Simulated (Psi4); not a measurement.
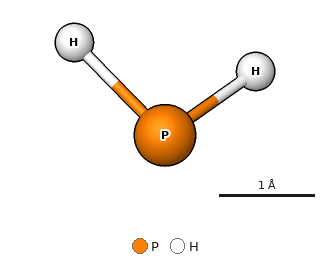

*The input geometry (ball-and-stick view, seen at a tilt).*

**Single-point calculation, with input and output: PH$_{2}$ (part 1 of 2)**

The run: single-point calculation of PH$_{2}$, multiplicity 2, SMILES [PH2]. Method and program: CCSD(T)/cc-pVTZ, UHF (Psi4 1.11).

The geometry comes from this level: GFN2-xTB.

The input (input.inp):
```
memory 1600 MB

molecule mol {
  0 2
  P      0.514470    -0.302750     0.252680
  H      0.111510     1.027360     0.172420
  H     -0.625980    -0.724620    -0.425100
  symmetry c1
}

set basis cc-pVTZ
set reference uhf
set scf_type pk
set num_frozen_docc 5
set orbital_optimizer_package ooo

energy_value = energy('ccsd(t)')
print_variables()
```

Machine: 1 thread of AMD EPYC (Zen 5), 16 GiB of memory available, shared host.

Launched with:
```bash
psi4 -n 1 input.inp input.out
```

What the program printed:
```
Psi4 1.11 release

   => Loading Basis Set <=

    Name: CC-PVTZ
    Role: ORBITAL
    Keyword: BASIS

         ---------------------------------------------------------
                                   SCF
                              UHF Reference
                        1 Threads,   1525 MiB Core
         ---------------------------------------------------------

  ==> Geometry <==

    Molecular point group: c1
    Full point group: Cs

    Geometry (in Angstrom), charge = 0, multiplicity = 2:

       Center              X                  Y                   Z               Mass
    ------------   -----------------  -----------------  -----------------  -----------------
         P            0.052466187497    -0.027869368879    -0.000000000000    30.973761998420
         H           -0.338864029108     1.308121537853     0.000000000000     1.007825032230
         H           -1.273593642147    -0.451604611696     0.000000000000     1.007825032230

  Running in c1 symmetry.

  Rotational constants: A =      9.42197  B =      8.42582  C =      4.44805 [cm^-1]
  Rotational constants: A = 282463.67702  B = 252599.59585  C = 133349.10893 [MHz]
  Nuclear repulsion =   11.669271134122123

  Charge       = 0
  Multiplicity = 2
  Electrons    = 17
  Nalpha       = 9
  Nbeta        = 8

  ==> Algorithm <==

  SCF Algorithm Type is PK.
  DIIS enabled.
  MOM disabled.
  Fractional occupation disabled.
  Guess Type is SAD.
  Energy threshold   = 1.00e-08
  Density threshold  = 1.00e-08
  Integral threshold = 1.00e-12

  ==> Primary Basis <==

  Basis Set: CC-PVTZ
    Blend: CC-PVTZ
    Number of shells: 24
    Number of basis functions: 62
    Number of Cartesian functions: 69
    Spherical Harmonics?: true
    Max angular momentum: 3

  ==> Integral Setup <==

  Using in-core PK algorithm.
   Calculation information:
      Number of atoms:                   3
      Number of AO shells:              24
      Number of primitives:             76
      Number of atomic orbitals:        69
      Number of basis functions:        62

      Integral cutoff                 1.00e-12
      Number of threads:                 1

  Performing in-core PK
  Using 3816162 doubles for integral storage.
  We computed 45150 shell quartets total.
  Whereas there are 45150 unique shell quartets.

  ==> DiskJK: Disk-Based J/K Matrices <==

    J tasked:                  Yes
    K tasked:                  Yes
    wK tasked:                  No
    Memory [MiB]:             1144
    Schwarz Cutoff:          1E-12

  Minimum eigenvalue in the overlap matrix is 3.0203137595E-03.
  Reciprocal condition number of the overlap matrix is 6.4870080930E-04.
    Using symmetric orthogonalization.

  ==> Pre-Iterations <==

  SCF Guess: Superposition of Atomic Densities via on-the-fly atomic UHF (no occupation information).

   -------------------------
    Irrep   Nso     Nmo
   -------------------------
     A         62      62
   -------------------------
    Total      62      62
   -------------------------

  ==> Iterations <==

                        Total Energy        Delta E     RMS |[F,P]|

   @UHF iter SAD:  -341.41487387820825   -3.41415e+02   0.00000e+00
   @UHF iter   1:  -341.86341642237733   -3.41863e+02   2.57343e-03 ADIIS+DIIS
   @UHF iter   2:  -341.88321186104361   -1.97954e-02   8.18922e-04 ADIIS+DIIS
   @UHF iter   3:  -341.88577108318015   -2.55922e-03   3.26136e-04 ADIIS+DIIS
   @UHF iter   4:  -341.88650212440393   -7.31041e-04   8.55496e-05 DIIS
   @UHF iter   5:  -341.88655824731444   -5.61229e-05   2.71505e-05 DIIS
   @UHF iter   6:  -341.88656441034504   -6.16303e-06   8.73765e-06 DIIS
   @UHF iter   7:  -341.88656507655054   -6.66205e-07   2.35372e-06 DIIS
   @UHF iter   8:  -341.88656511893385   -4.23833e-08   7.41769e-07 DIIS
   @UHF iter   9:  -341.88656512291954   -3.98569e-09   2.92438e-07 DIIS
   @UHF iter  10:  -341.88656512371466   -7.95126e-10   9.87078e-08 DIIS
   @UHF iter  11:  -341.88656512381021   -9.55538e-11   5.42230e-08 DIIS
   @UHF iter  12:  -341.88656512384478   -3.45608e-11   2.16145e-08 DIIS
   @UHF iter  13:  -341.88656512385074   -5.96856e-12   6.14451e-09 Converged
  Energy and wave function converged.

  ==> Post-Iterations <==

   @Spin Contamination Metric:   1.856474263E-02
   @S^2 Expected:                7.500000000E-01
   @S^2 Observed:                7.685647426E-01
   @S   Expected:                5.000000000E-01
   @S   Observed:                5.000000000E-01

    Orbital Energies [Eh]
    ---------------------

    Alpha Occupied:

       1A    -79.952215     2A     -7.496844     3A     -5.401276
       4A     -5.387315     5A     -5.385812     6A     -0.861761
       7A     -0.528343     8A     -0.430719     9A     -0.375647

    Alpha Virtual:

      10A      0.146750    11A      0.154059    12A      0.297080
      13A      0.308569    14A      0.391404    15A      0.405829
      16A      0.412087    17A      0.413468    18A      0.421375
      19A      0.499923    20A      0.565760    21A      0.699533
      22A      0.785683    23A      0.977113    24A      1.027429
      25A      1.048332    26A      1.094421    27A      1.250591
      28A      1.341495    29A      1.493263    30A      1.501708
      31A      1.502707    32A      1.562962    33A      1.664575
      34A      1.697369    35A      1.777105    36A      1.783873
      37A      1.802092    38A      1.871712    39A      1.967055
      40A      1.968311    41A      2.234371    42A      2.372188
      43A      2.695557    44A      2.810626    45A      2.955080
      46A      3.475445    47A      3.536812    48A      3.546429
      49A      3.676962    50A      3.879435    51A      3.918115
      52A      3.936952    53A      3.953483    54A      4.046620
      55A      4.246514    56A      4.278310    57A      4.288827
      58A      4.461414    59A      4.514616    60A      4.517145
      61A      5.080558    62A      5.694386

    Beta Occupied:

       1A    -79.945122     2A     -7.488420     3A     -5.382621
       4A     -5.382591     5A     -5.368193     6A     -0.794288
       7A     -0.522503     8A     -0.407620

    Beta Virtual:

       9A      0.041148    10A      0.158444    11A      0.159208
      12A      0.299065    13A      0.355659    14A      0.419881
      15A      0.445461    16A      0.465895    17A      0.471557
      18A      0.476823    19A      0.505235    20A      0.583931
      21A      0.722530    22A      0.791664    23A      0.990817
      24A      1.031502    25A      1.069523    26A      1.101744
      27A      1.257485    28A      1.371730    29A      1.508523
      30A      1.529225    31A      1.536899    32A      1.590983
      33A      1.688650    34A      1.727404    35A      1.801795
      36A      1.802708    37A      1.823771    38A      1.894650
      39A      1.971191    40A      1.973365    41A      2.288281
      42A      2.376679    43A      2.701105    44A      2.810346
      45A      2.954819    46A      3.476860    47A      3.539061
      48A      3.547116    49A      3.679064    50A      3.877847
      51A      3.920919    52A      3.939879    53A      3.959338
      54A      4.044424    55A      4.248792    56A      4.276521
      57A      4.290829    58A      4.463744    59A      4.515787
      60A      4.516673    61A      5.080985    62A      5.700550

    Final Occupation by Irrep:
              A
    DOCC [     8 ]
    SOCC [     1 ]
    NA   [     9 ]
    NB   [     8 ]

  @UHF Final Energy:  -341.88656512385006

   => Energetics <=

    Nuclear Repulsion Energy =             11.6692711341221234
    One-Electron Energy =                -496.0003789476677412
    Two-Electron Energy =                 142.4445426896955098
    Total Energy =                       -341.8865651238501187

  UHF NO Occupations:
  HONO-2 :    7  A 1.9994184
  HONO-1 :    8  A 1.9915813
  HONO-0 :    9  A 1.0000000
  LUNO+0 :   10  A 0.0084187
  LUNO+1 :   11  A 0.0005816
  LUNO+2 :   12  A 0.0003141
  LUNO+3 :   13  A 0.0000032

Computation Completed

Properties will be evaluated at   0.000000,   0.000000,   0.000000 [a0]

Properties computed using the SCF density matrix

 Multipole Moments:

 ------------------------------------------------------------------------------------
     Multipole            Electronic (a.u.)      Nuclear  (a.u.)        Total (a.u.)
 ------------------------------------------------------------------------------------

 L = 1.  Multiply by 2.5417464519 to convert [e a0] to [Debye]
 Dipole X            :          1.3182737           -1.5599025           -0.2416288
 Dipole Y            :         -0.7002555            0.8286003            0.1283448
 Dipole Z            :         -0.0000000            0.0000000           -0.0000000
 Magnitude           :                                                    0.2735998

 ------------------------------------------------------------------------------------

	total time  =          1 seconds =       0.02 minutes
 MINTS: Wrapper to libmints.

   Calculation information:
      Number of threads:                 1
      Number of atoms:                   3
      Number of AO shells:              24
      Number of SO shells:              24
      Number of primitives:             76
      Number of atomic orbitals:        69
      Number of basis functions:        62

      Number of irreps:                  1
      Integral cutoff                 1.00e-12
      Number of functions per irrep: [  62 ]

 OEINTS: Overlap, kinetic, potential, dipole, and quadrupole integrals
         stored in file 35.

      Computing two-electron integrals...done
      Computed 904250 non-zero two-electron integrals.
        Stored in file 33.

	Wfn Parameters:
	--------------------
	Wavefunction         = CCSD_T
	Number of irreps     = 1
	Number of MOs        = 62
	Number of active MOs = 57
	AO-Basis             = NONE
	Semicanonical        = false
	Reference            = UHF
	Print Level          = 1

	IRREP	# MOs	# FZDC	# DOCC	# SOCC	# VIRT	# FZVR
	-----	-----	------	------	------	------	------
	 A	   62	    5	    3	    1	    53	    0
	Transforming integrals...
	IWL integrals will be deleted.
	(OO|OO)...
	Presorting SO-basis two-electron integrals.
	Sorting File: SO Ints (nn|nn) nbuckets = 1
	Constructing frozen core operators
	Starting AA/AB first half-transformation.
	Sorting AA/AB half-transformed integrals.
	Starting BB first half-transformation.
	Sorting BB half-transformed integrals.
	First half integral transformation complete.
	Starting AA second half-transformation.
	Starting AB second half-transformation.
	Starting BB second half-transformation.
	Two-electron integral transformation complete.
	(OO|OV)...
	Starting AA second half-transformation.
	Starting AB second half-transformation.
	Starting BB second half-transformation.
	Two-electron integral transformation complete.
	(OO|VV)...
	Starting AA second half-transformation.
	Starting AB second half-transformation.
	Starting BB second half-transformation.
	Two-electron integral transformation complete.
	(OV|OO)...
	Starting AA/AB first half-transformation.
	Sorting AA/AB half-transformed integrals.
	Starting BB first half-transformation.
	Sorting BB half-transformed integrals.
	First half integral transformation complete.
	Starting AA second half-transformation.
	Starting AB second half-transformation.
	Starting BB second half-transformation.
	Two-electron integral transformation complete.
	(OV|OV)...
	Starting AA second half-transformation.
	Starting AB second half-transformation.
	Starting BB second half-transformation.
	Two-electron integral transformation complete.
	(OV|VV)...
	Starting AA second half-transformation.
	Starting AB second half-transformation.
	Starting BB second half-transformation.
	Two-electron integral transformation complete.
	(VV|OO)...
	Starting AA/AB first half-transformation.
	Sorting AA/AB half-transformed integrals.
	Starting BB first half-transformation.
	Sorting BB half-transformed integrals.
	First half integral transformation complete.
	Starting AA second half-transformation.
	Starting AB second half-transformation.
	Starting BB second half-transformation.
	Two-electron integral transformation complete.
	(VV|OV)...
	Starting AA second half-transformation.
```

The Psi4 run behind this (3 atoms in its input) took 6 s of wall time on one thread of AMD EPYC 9R45 (Zen 5). The machine was shared, so the time is rough.
